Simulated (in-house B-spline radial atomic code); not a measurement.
System: the Rn⁺ ion, configuration [Xe] 4f14 5d10 6s2 6p5 (open shells shared over both j by 2j + 1). It is put inside a hard spherical wall of varying radius. The calculation used an in-house B-spline radial code at this level: Dirac-Hartree-Fock, average of configuration, Fermi nucleus, hard spherical wall, basis-set limit. Wanted, and plotted below: the energy of other fillings against the starting one at the same radius, on a scale that is linear within ±10 eV and logarithmic beyond.

Against 4f14 5d10 6s2 6p5: 4d9 4f14 5s2 5p6 5d10 5f1 6s2 6p5 lies 563.4 eV above it at 7.03 bohr and never crosses it, ending at 584.8 eV at 1.51 bohr; 4d9 4f14 5s2 5p6 5d10 6s2 6p5 6f1 lies 570.5 eV above it at 7.03 bohr and never crosses it, ending at 893.8 eV at 1.51 bohr. At the tightest wall the lowest of the fillings run is 4f14 5d10 6s2 6p5; others weren't tried.

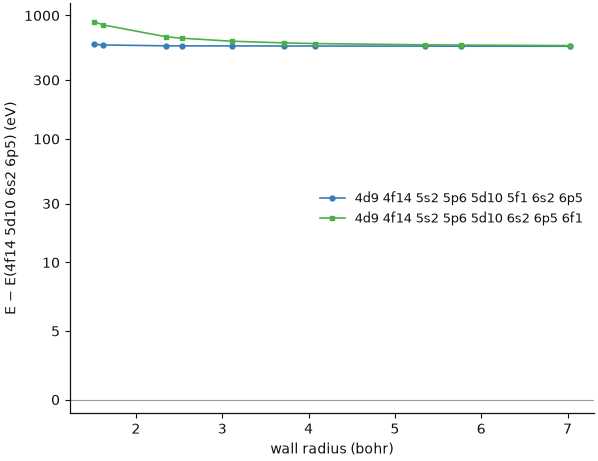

Cost: 30 timed runs behind this took 0.97 to 1.7 s of wall time each (median 1.2 s), on one thread (processor not recorded).
